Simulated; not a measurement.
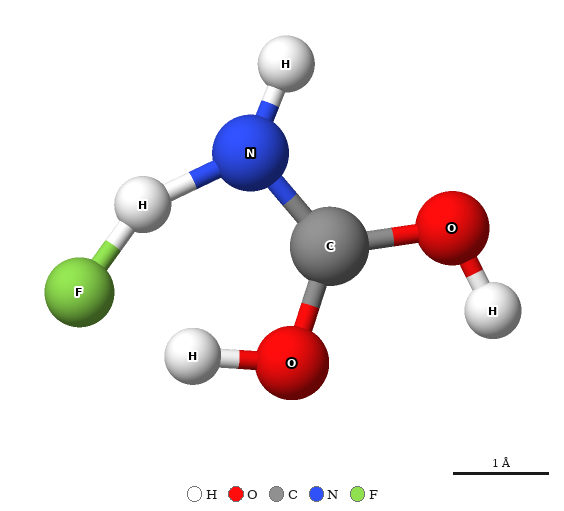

CH$_{4}$FNO$_{2}$, before the saddle-point search. A ball-and-stick model, seen at a tilt.

The reaction that was planned forms N5–H6, H1–F7 and breaks H1–O2, H6–F7 (atoms numbered from 1 in input order).

The calculation used RKS PBE0-D4/def2-TZVP.

Input
```yaml
crystal:
  periodic: [false, false, false]
  atoms:
    - {symbol: H, position_ang: [0.178187, 0.959043, -1.118641]}
    - {symbol: O, position_ang: [-0.602910, 0.249188, -1.046274]}
    - {symbol: C, position_ang: [-0.376623, -0.366115, 0.067864]}
    - {symbol: O, position_ang: [-1.227353, -1.321276, 0.398276]}
    - {symbol: N, position_ang: [0.632108, -0.055842, 0.813010]}
    - {symbol: H, position_ang: [1.223304, 0.886393, 0.198286]}
    - {symbol: F, position_ang: [1.318508, 1.607123, -0.687477]}
    - {symbol: H, position_ang: [-1.896804, -1.381417, -0.297873]}
    - {symbol: H, position_ang: [0.751683, -0.577097, 1.672828]}
basis:
  gaussian: {orbitals: def2-TZVP}
hamiltonian: {xc: pbe0, dispersion: d4}
saddle:
  f_tol: 0.01
  max_steps: 50
  order_check: false
  mode_guess:
    - [0.3816, 0.2390, 0.1127]
    - [0.0249, 0.0313, -0.0144]
    - [-0.0448, 0.0550, -0.1283]
    - [0.0581, 0.0272, 0.0302]
    - [0.0243, 0.0754, -0.0763]
    - [-0.2183, -0.4937, 0.4295]
    - [-0.3447, -0.0411, -0.3440]
    - [0.0279, -0.0122, 0.0498]
    - [0.0909, 0.1192, -0.0593]
```

What does the optimiser find from here?

Answer. The search converged after 7 steps with a largest force component of 0.0075 eV/Å and a curvature of −4.05 eV/Å² along the mode that it followed. F7 moves most after the best rigid fit: 0.031 Å. By element the largest moves are F 0.031 Å, H 0.027 Å, N 0.008 Å, O 0.006 Å. C stays in place. Some distances before and after: N5–H6 1.271 → 1.249 Å, H6–F7 1.146 → 1.164 Å, H1–O2 1.058 → 1.042 Å, N5–H9 1.013 → 1.007 Å. The run took about 2.3 core-minutes on a shared host.

The structure at the end:

```xyz
9

H     0.1568    0.9506   -1.1318
O    -0.6075    0.2477   -1.0497
C    -0.3768   -0.3662    0.0678
O    -1.2270   -1.3215    0.3989
N     0.6292   -0.0530    0.8057
H     1.2215    0.8738    0.2136
F     1.3440    1.6184   -0.6733
H    -1.8969   -1.3842   -0.2941
H     0.7568   -0.5656    1.6629
```
